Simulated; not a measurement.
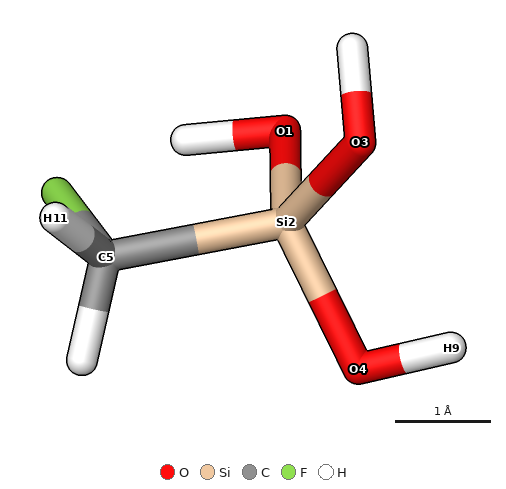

*The structure as given in the input (stick view, seen at a tilt; atoms are numbered from 1 in the order of the input).*

Nudged elastic band of CH5FO3Si

System: CH5FO3Si, SMILES O[Si](O)(O)CF.
Method: RKS PBE-D4/STO-3G.

One setting was made poor on purpose. It belongs to a series of runs on one base structure; here: band between the two ends. Figures and captions count atoms from 1; the log counts them from 0 in places.

### Input
```yaml
crystal:
  periodic: [false, false, false]
  atoms:
    - { symbol: O, position_ang: [-1.167512, -1.20485, -0.457319] }
    - { symbol: Si, position_ang: [-0.237876, -0.11619, 0.48016] }
    - { symbol: O, position_ang: [0.607385, -0.969159, 1.720555] }
    - { symbol: O, position_ang: [-1.007381, 1.17906, 1.308087] }
    - { symbol: C, position_ang: [0.723959, 0.70554, -0.987575] }
    - { symbol: F, position_ang: [0.175128, 0.049207, -2.161269] }
    - { symbol: H, position_ang: [-0.804438, -0.876766, -1.401939] }
    - { symbol: H, position_ang: [0.634655, -1.932023, 1.344188] }
    - { symbol: H, position_ang: [-1.234347, 0.757816, 2.224409] }
    - { symbol: H, position_ang: [0.545034, 1.806287, -1.074458] }
    - { symbol: H, position_ang: [1.830793, 0.544079, -0.974238] }
basis:
  gaussian: { orbitals: STO-3G }
hamiltonian:
  xc: pbe
  dispersion: d4
neb:
  order_check: false
  images: 5
  f_tol: 0.5
  max_iterations: 60
  initial_path: idpp
  final_atoms:
    - { symbol: O, position_ang: [-1.67225954, -1.07411758, -0.3436711] }
    - { symbol: Si, position_ang: [-0.27652333, -0.28708072, 0.29246576] }
    - { symbol: O, position_ang: [0.41257074, -1.61049549, 1.15574221] }
    - { symbol: O, position_ang: [-0.67389414, 1.04662083, 1.31909787] }
    - { symbol: C, position_ang: [0.88409231, 0.5877463, -1.00152019] }
    - { symbol: F, position_ang: [1.47979419, -0.27354259, -1.95605813] }
    - { symbol: H, position_ang: [-2.07664278, -0.35657892, -0.96862692] }
    - { symbol: H, position_ang: [1.32578175, -1.23479391, 1.46190933] }
    - { symbol: H, position_ang: [-1.30581712, 0.61855427, 2.01781011] }
    - { symbol: H, position_ang: [0.28655891, 1.38553211, -1.52433841] }
    - { symbol: H, position_ang: [1.68173899, 1.14115668, -0.43220954] }
```

Launch command:
```bash
dft run input.yaml --threads 1 --pin off --max-ram 2048MiB --backend cpu --events-out ev --progress --plain --runs-dir out
```

### Log
```
Engine: dft, x86_64-unknown-linux-gnu
Functional definition: PBE
  parameter kappa = 0.804
  parameter beta = 0.06672455060314922
  exchange = pbe_x(kappa = kappa, mu = beta*pi^2/3)
  correlation = pbe_c(beta = beta)
571 factors; integrals over basis functions are off by at most 1.2e-5 eV
mean field evaluation 1: about -17606.2105 eV, gradient 3.7e1 eV
mean field evaluation 2: about -17596.6213 eV, gradient 6.8e1 eV
mean field evaluation 4: about -17610.7016 eV, gradient 4.9e0 eV
mean field evaluation 8: about -17610.6822 eV, gradient 6.1e-2 eV
mean field evaluation 16: about -17610.6822 eV, gradient 1.3e-5 eV
mean field -17610.68223910 eV, -647.1806353378 hartree, gradient 1.3e-5 eV, S^2 0.000000; 0 other end points of the search recorded, 0 dependent functions left out
the calculation of the forces begins
reference -17610.68226189 eV, -647.1806361751 hartree; 29, 29 occupied and 10, 10 virtual orbitals, 571 factors
573 factors; integrals over basis functions are off by at most 1.9e-5 eV
mean field -17610.35937610 eV, -647.1687703415 hartree, gradient 6.4e-5 eV, S^2 0.000000; 0 other end points of the search recorded, 0 dependent functions left out
the calculation of the forces begins
reference -17610.35939837 eV, -647.1687711600 hartree; 29, 29 occupied and 10, 10 virtual orbitals, 573 factors
NEB end point (image 0): max|allowed force component| = 1.144e-2 eV/Å (the criterion of neb.relax_end_points is 1.000e-1)
NEB end point (image 6): max|allowed force component| = 1.179e-2 eV/Å (the criterion of neb.relax_end_points is 1.000e-1)
571 factors; integrals over basis functions are off by at most 1.5e-5 eV
mean field evaluation 32: about -17606.2999 eV, gradient 3.5e1 eV
mean field -17610.48075777 eV, -647.1732310355 hartree, gradient 6.7e-6 eV, S^2 0.000000; 0 other end points of the search recorded, 0 dependent functions left out
the calculation of the forces begins
reference -17610.48078060 eV, -647.1732318746 hartree; 29, 29 occupied and 10, 10 virtual orbitals, 571 factors
571 factors; integrals over basis functions are off by at most 2.3e-5 eV
mean field -17610.28660056 eV, -647.1660958897 hartree, gradient 4.8e-6 eV, S^2 0.000000; 0 other end points of the search recorded, 0 dependent functions left out
the calculation of the forces begins
reference -17610.28662376 eV, -647.1660967423 hartree; 29, 29 occupied and 10, 10 virtual orbitals, 571 factors
571 factors; integrals over basis functions are off by at most 3.0e-5 eV
mean field evaluation 64: about -17605.9080 eV, gradient 3.6e1 eV
mean field -17610.17388049 eV, -647.1619535035 hartree, gradient 5.9e-5 eV, S^2 0.000000; 0 other end points of the search recorded, 0 dependent functions left out
the calculation of the forces begins
reference -17610.17390365 eV, -647.1619543547 hartree; 29, 29 occupied and 10, 10 virtual orbitals, 571 factors
571 factors; integrals over basis functions are off by at most 3.5e-5 eV
mean field -17610.19637342 eV, -647.1627801034 hartree, gradient 4.6e-5 eV, S^2 0.000000; 0 other end points of the search recorded, 0 dependent functions left out
the calculation of the forces begins
reference -17610.19639616 eV, -647.1627809391 hartree; 29, 29 occupied and 10, 10 virtual orbitals, 571 factors
573 factors; integrals over basis functions are off by at most 1.4e-5 eV
mean field evaluation 96: about -17610.1258 eV, gradient 9.4e0 eV
mean field -17610.30488381 eV, -647.1667677867 hartree, gradient 6.0e-5 eV, S^2 0.000000; 0 other end points of the search recorded, 0 dependent functions left out
the calculation of the forces begins
reference -17610.30490604 eV, -647.1667686037 hartree; 29, 29 occupied and 10, 10 virtual orbitals, 573 factors
NEB iter   1: max|band force component| = 8.773e-1 eV/Å  barrier→ = 0.5095 eV  barrier← = 0.1850 eV  Δτ_max = 0.1119 Å  (169 SCF iters)
these checks for a lower state are left out or cut short: starts, cluster_reference, orbital_swaps, neighbouring_geometries, increment
571 factors; integrals over basis functions are off by at most 1.2e-5 eV
mean field -17610.56178847 eV, -647.1762088588 hartree, gradient 1.6e-5 eV, S^2 0.000000; 0 other end points of the search recorded, 0 dependent functions left out
the calculation of the forces begins
reference -17610.56181121 eV, -647.1762096943 hartree; 29, 29 occupied and 10, 10 virtual orbitals, 571 factors
these checks for a lower state are left out or cut short: starts, cluster_reference, orbital_swaps, neighbouring_geometries, increment
571 factors; integrals over basis functions are off by at most 2.0e-5 eV
mean field -17610.36750634 eV, -647.1690691221 hartree, gradient 9.6e-6 eV, S^2 0.000000; 0 other end points of the search recorded, 0 dependent functions left out
the calculation of the forces begins
reference -17610.36752941 eV, -647.1690699701 hartree; 29, 29 occupied and 10, 10 virtual orbitals, 571 factors
these checks for a lower state are left out or cut short: starts, cluster_reference, orbital_swaps, neighbouring_geometries, increment
571 factors; integrals over basis functions are off by at most 3.3e-5 eV
mean field evaluation 128: about -17610.2828 eV, gradient 9.5e-6 eV
mean field -17610.28278408 eV, -647.1659556366 hartree, gradient 1.0e-5 eV, S^2 0.000000; 0 other end points of the search recorded, 0 dependent functions left out
the calculation of the forces begins
reference -17610.28280712 eV, -647.1659564834 hartree; 29, 29 occupied and 10, 10 virtual orbitals, 571 factors
these checks for a lower state are left out or cut short: starts, cluster_reference, orbital_swaps, neighbouring_geometries, increment
572 factors; integrals over basis functions are off by at most 3.0e-5 eV
mean field -17610.28383475 eV, -647.1659942479 hartree, gradient 9.4e-6 eV, S^2 0.000000; 0 other end points of the search recorded, 0 dependent functions left out
the calculation of the forces begins
reference -17610.28385740 eV, -647.1659950803 hartree; 29, 29 occupied and 10, 10 virtual orbitals, 572 factors
these checks for a lower state are left out or cut short: starts, cluster_reference, orbital_swaps, neighbouring_geometries, increment
572 factors; integrals over basis functions are off by at most 3.6e-5 eV
mean field -17610.34058230 eV, -647.1680796821 hartree, gradient 1.2e-5 eV, S^2 0.000000; 0 other end points of the search recorded, 0 dependent functions left out
the calculation of the forces begins
reference -17610.34060455 eV, -647.1680804995 hartree; 29, 29 occupied and 10, 10 virtual orbitals, 572 factors
571 factors; integrals over basis functions are off by at most 1.2e-5 eV
mean field -17610.56178847 eV, -647.1762088588 hartree, gradient 1.6e-5 eV, S^2 0.000000; 1 other end points of the search recorded, 0 dependent functions left out
the calculation of the forces begins
reference -17610.56181121 eV, -647.1762096943 hartree; 29, 29 occupied and 10, 10 virtual orbitals, 571 factors
571 factors; integrals over basis functions are off by at most 2.0e-5 eV
mean field evaluation 160: about -17610.4564 eV, gradient 1.7e-1 eV
mean field -17610.36750634 eV, -647.1690691221 hartree, gradient 9.6e-6 eV, S^2 0.000000; 1 other end points of the search recorded, 0 dependent functions left out
the calculation of the forces begins
reference -17610.36752941 eV, -647.1690699701 hartree; 29, 29 occupied and 10, 10 virtual orbitals, 571 factors
572 factors; integrals over basis functions are off by at most 3.0e-5 eV
mean field evaluation 192: about -17610.2838 eV, gradient 5.2e-5 eV
mean field -17610.28383475 eV, -647.1659942479 hartree, gradient 9.4e-6 eV, S^2 0.000000; 1 other end points of the search recorded, 0 dependent functions left out
the calculation of the forces begins
reference -17610.28385740 eV, -647.1659950803 hartree; 29, 29 occupied and 10, 10 virtual orbitals, 572 factors
572 factors; integrals over basis functions are off by at most 3.6e-5 eV
mean field -17610.34058230 eV, -647.1680796821 hartree, gradient 1.2e-5 eV, S^2 0.000000; 1 other end points of the search recorded, 0 dependent functions left out
the calculation of the forces begins
reference -17610.34060455 eV, -647.1680804995 hartree; 29, 29 occupied and 10, 10 virtual orbitals, 572 factors
571 factors; integrals over basis functions are off by at most 3.3e-5 eV
mean field evaluation 224: about -17610.2828 eV, gradient 5.0e-5 eV
mean field -17610.28278408 eV, -647.1659556366 hartree, gradient 1.0e-5 eV, S^2 0.000000; 1 other end points of the search recorded, 0 dependent functions left out
the calculation of the forces begins
reference -17610.28280712 eV, -647.1659564834 hartree; 29, 29 occupied and 10, 10 virtual orbitals, 571 factors
NEB iter   2: max|band force component| = 4.411e-1 eV/Å  barrier→ = 0.4000 eV  barrier← = 0.0755 eV  CI = image 3  Δτ_max = 0.0000 Å  (257 SCF iters)
```

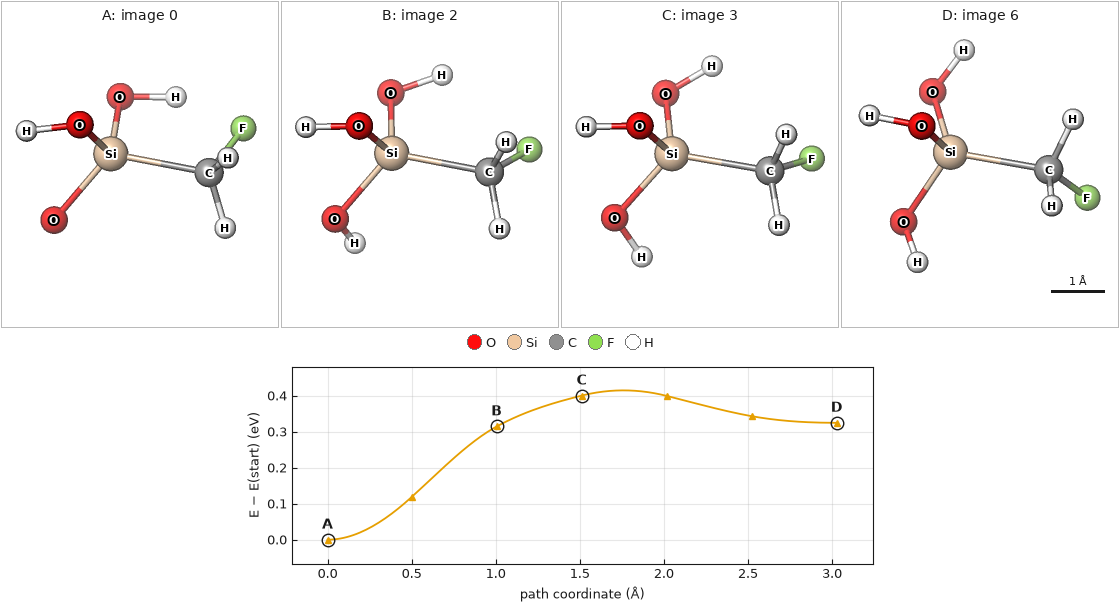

*Images of the last band (counted from 0; ball-and-stick, seen at a tilt) above the energy along the path; the line is a cubic interpolation that uses the forces.*

The highest image is number 3, 0.400 eV above the start and 0.075 eV above the end (the climbing image); the end lies 0.325 eV above the start. The path is 3.03 Å long. The band converged in 2 iterations.

```
Total energy: -17610.50608564 eV, -647.1741618176 hartree
Atom 0 at    -1.703072    -0.822012    -0.192288 Å, force    -0.010187     0.245352    -0.135722 eV/Å
Atom 1 at    -0.242271    -0.130953     0.428639 Å, force    -0.027920    -0.058577    -0.106767 eV/Å
Atom 2 at     0.304763    -1.313686     1.536365 Å, force     0.098731    -0.117313     0.546294 eV/Å
Atom 3 at    -0.452613     1.277630     1.399061 Å, force    -0.113733     0.026152    -0.091522 eV/Å
Atom 4 at     0.813239     0.482696    -1.072092 Å, force    -0.061153    -0.248091    -0.357677 eV/Å
Atom 5 at     0.525539    -0.250217    -2.269346 Å, force     0.110859     0.234988     0.328254 eV/Å
Atom 6 at    -1.819056    -0.298585    -1.083040 Å, force    -0.029389    -0.144300     0.136874 eV/Å
Atom 7 at     0.998923    -1.909493     1.071309 Å, force    -0.015513     0.059992    -0.322314 eV/Å
Atom 8 at    -0.841765     0.897626     2.278089 Å, force     0.008008    -0.031584     0.000915 eV/Å
Atom 9 at     0.568675     1.567174    -1.228195 Å, force     0.048443     0.063739     0.000457 eV/Å
Atom 10 at     1.913039     0.442821    -0.847900 Å, force    -0.008146    -0.030358     0.001207 eV/Å
Dipole moment:     0.196723     0.012076    -0.080676 e Å
this run last wrote the band of iteration 2 to [file]
```

### The last band as extended XYZ (Å, eV, eV/Å)
```
11
Properties=species:S:1:pos:R:3:forces:R:3 image=0 energy=-17610.90610
O    -1.1675   -1.2048   -0.4573    0.0004   0.0001  -0.0023
Si   -0.2379   -0.1162    0.4802   -0.0022   0.0052   0.0045
O     0.6074   -0.9692    1.7206    0.0018   0.0003  -0.0053
O    -1.0074    1.1791    1.3081   -0.0055   0.0066  -0.0031
C     0.7240    0.7055   -0.9876    0.0114  -0.0034   0.0016
F     0.1751    0.0492   -2.1613   -0.0068  -0.0035  -0.0050
H    -0.8044   -0.8768   -1.4019    0.0000  -0.0014   0.0009
H     0.6347   -1.9320    1.3442    0.0026  -0.0045   0.0001
H    -1.2343    0.7578    2.2244    0.0005  -0.0008   0.0017
H     0.5450    1.8063   -1.0745   -0.0012  -0.0009   0.0054
H     1.8308    0.5441   -0.9742   -0.0008   0.0022   0.0015
11
Properties=species:S:1:pos:R:3:forces:R:3 image=1 energy=-17610.78649
O    -1.3743   -1.0758   -0.3862   -0.0933   0.0257  -0.0596
Si   -0.2403   -0.1097    0.4706    0.0179   0.1196   0.0468
O     0.5645   -1.0566    1.6602    0.0625   0.0047   0.1418
O    -0.8353    1.2346    1.3642   -0.0407  -0.0837  -0.0219
C     0.7569    0.6489   -0.9957   -0.1449  -0.1415  -0.0102
F     0.3026   -0.0677   -2.1660   -0.1733   0.0780   0.1915
H    -1.1289   -0.7834   -1.3649    0.4398   0.0188  -0.0445
H     0.7815   -1.9439    1.1798   -0.0827  -0.0143  -0.0746
H    -1.1488    0.7989    2.2474   -0.0061   0.0140   0.0247
H     0.5197    1.7375   -1.1112    0.0696   0.0240  -0.0338
H     1.8678    0.5602   -0.8775   -0.0488  -0.0452  -0.1601
11
Properties=species:S:1:pos:R:3:forces:R:3 image=2 energy=-17610.59163
O    -1.5438   -0.9728   -0.2865   -0.0908   0.1194  -0.1855
Si   -0.2379   -0.1186    0.4480    0.1009   0.1571   0.0270
O     0.4721   -1.1530    1.6109    0.1459  -0.0384   0.3976
O    -0.6514    1.2621    1.3917   -0.0889  -0.0500  -0.0991
C     0.7925    0.5726   -1.0323   -0.1510  -0.2326  -0.2874
F     0.4465   -0.1455   -2.2296    0.0386   0.2438   0.3374
H    -1.5166   -0.5700   -1.2475    0.0937  -0.1985   0.1000
H     0.8738   -1.9533    1.1050   -0.1124  -0.0213  -0.2295
H    -1.0084    0.8438    2.2667    0.0071  -0.0141   0.0113
H     0.5415    1.6577   -1.1635    0.0723   0.0672  -0.0007
H     1.8971    0.5201   -0.8423   -0.0153  -0.0328  -0.0711
11
Properties=species:S:1:pos:R:3:forces:R:3 image=3 energy=-17610.50606
O    -1.7031   -0.8220   -0.1923   -0.0102   0.2454  -0.1357
Si   -0.2423   -0.1310    0.4286   -0.0279  -0.0586  -0.1068
O     0.3048   -1.3137    1.5364    0.0987  -0.1173   0.5463
O    -0.4526    1.2776    1.3991   -0.1137   0.0262  -0.0915
C     0.8132    0.4827   -1.0721   -0.0612  -0.2481  -0.3577
F     0.5255   -0.2502   -2.2693    0.1109   0.2350   0.3283
H    -1.8191   -0.2986   -1.0830   -0.0294  -0.1443   0.1369
H     0.9989   -1.9095    1.0713   -0.0155   0.0600  -0.3223
H    -0.8418    0.8976    2.2781    0.0080  -0.0316   0.0009
H     0.5687    1.5672   -1.2282    0.0484   0.0637   0.0005
H     1.9130    0.4428   -0.8479   -0.0081  -0.0304   0.0012
11
Properties=species:S:1:pos:R:3:forces:R:3 image=4 energy=-17610.50670
O    -1.8439   -0.6331   -0.0963    0.1015   0.2750  -0.0385
Si   -0.2563   -0.1510    0.4087   -0.1150  -0.1522  -0.1622
O     0.1479   -1.5103    1.3729   -0.0559  -0.3136   0.2890
O    -0.2269    1.2492    1.4130   -0.0697   0.0951  -0.0218
C     0.8076    0.3974   -1.1143   -0.0554  -0.2002  -0.2891
F     0.5307   -0.3576   -2.2943    0.1052   0.1749   0.2424
H    -2.0121   -0.0053   -0.9056   -0.0442  -0.0792   0.1233
H     1.1010   -1.8027    1.1232    0.1035   0.2122  -0.1560
H    -0.6637    0.9174    2.2896   -0.0027  -0.0260  -0.0071
H     0.5749    1.4815   -1.2963    0.0487   0.0478  -0.0085
H     1.9062    0.3576   -0.8799   -0.0160  -0.0338   0.0284
11
Properties=species:S:1:pos:R:3:forces:R:3 image=5 energy=-17610.56314
O    -1.9404   -0.4413    0.0171    0.1251   0.1632  -0.0013
Si   -0.2712   -0.1653    0.3839   -0.1228  -0.1701  -0.0690
O     0.0573   -1.6539    1.1811   -0.0212  -0.1683   0.0434
O    -0.0053    1.1838    1.4253   -0.0031   0.0773   0.0301
C     0.7916    0.3243   -1.1636   -0.0493  -0.1050  -0.1700
F     0.5857   -0.5073   -2.2994    0.0594   0.1048   0.1309
H    -2.1461    0.3176   -0.6577   -0.0288  -0.0490   0.0705
H     1.0836   -1.7557    1.1515    0.0280   0.1414  -0.0229
H    -0.5011    0.9116    2.2913   -0.0106  -0.0075  -0.0099
H     0.5283    1.3877   -1.4173    0.0479   0.0326  -0.0268
H     1.8829    0.3416   -0.8915   -0.0246  -0.0193   0.0249
11
Properties=species:S:1:pos:R:3:forces:R:3 image=6 energy=-17610.58156
O    -1.9912   -0.3025    0.0366    0.0004   0.0001  -0.0016
Si   -0.2978   -0.1954    0.3414    0.0030   0.0052  -0.0053
O    -0.0305   -1.7839    0.9550    0.0014  -0.0029  -0.0032
O     0.0959    1.0389    1.4869   -0.0020   0.0026   0.0042
C     0.8160    0.3399   -1.1619    0.0009  -0.0003  -0.0019
F     0.8031   -0.5465   -2.2673   -0.0026   0.0044   0.0118
H    -2.1965    0.5915   -0.4405    0.0011  -0.0004   0.0004
H     0.9987   -1.8266    1.0422   -0.0005  -0.0012   0.0011
H    -0.4924    0.7925    2.3017    0.0017  -0.0011  -0.0020
H     0.4918    1.3668   -1.4894    0.0008  -0.0061  -0.0008
H     1.8683    0.4684   -0.7843   -0.0042  -0.0003  -0.0025
```

### Summary

| quantity | value |
| --- | --- |
| outcome | converged |
| highest image above the start | 0.400 eV |
| highest image above the end | 0.075 eV |
| hardware | 1 thread of Intel Xeon (Granite Rapids), 128 GiB of memory available, shared host |
| wall time | 23 s |
| peak memory | 0.12 GiB |

A deliberately poor setting: loose force. Whether the highest image is a saddle point, and of what order, was not checked.
